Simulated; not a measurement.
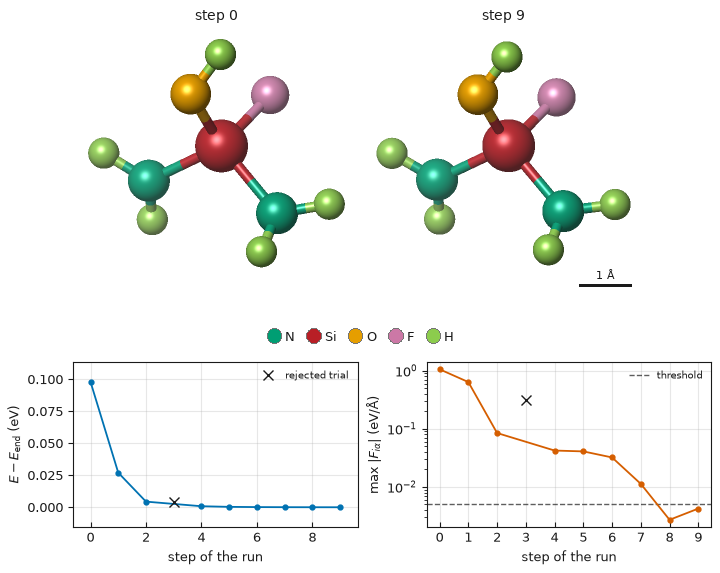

First and last geometry of a relaxation of SiN2H5OF, with the history of the run. Style: ball-and-stick. Shown at a tilt.

The start comes from PBE-D4/def2-SVP.

Computed with an electronic-structure code, RKS PBE0-D4/def2-TZVP. Settings: force threshold 0.005 eV/Å; at most 150 steps.

Read the history and describe the run.

Answer. It converged. The largest move after the best rigid fit is that of an H atom, 0.062 Å. By element the largest moves are H 0.062 Å, N 0.055 Å, O 0.050 Å, F 0.046 Å, Si 0.010 Å. Some distances before and after: F–Si 1.648 → 1.605 Å, O–Si 1.675 → 1.637 Å, N–Si 1.721 → 1.695 Å, N–Si 1.706 → 1.685 Å. Among the angles between lasting bonds that change: Si–O–H 113.3° → 116.8°. Over 8 accepted moves (9 points after the start) the energy falls by 0.098 eV. Largest force component: 1.1 eV/Å at the start, 0.0042 eV/Å at the end. The line search rejected the trial step at point 3 of the run, counted from 0. The run took of the order of 70 core-seconds on a shared host.
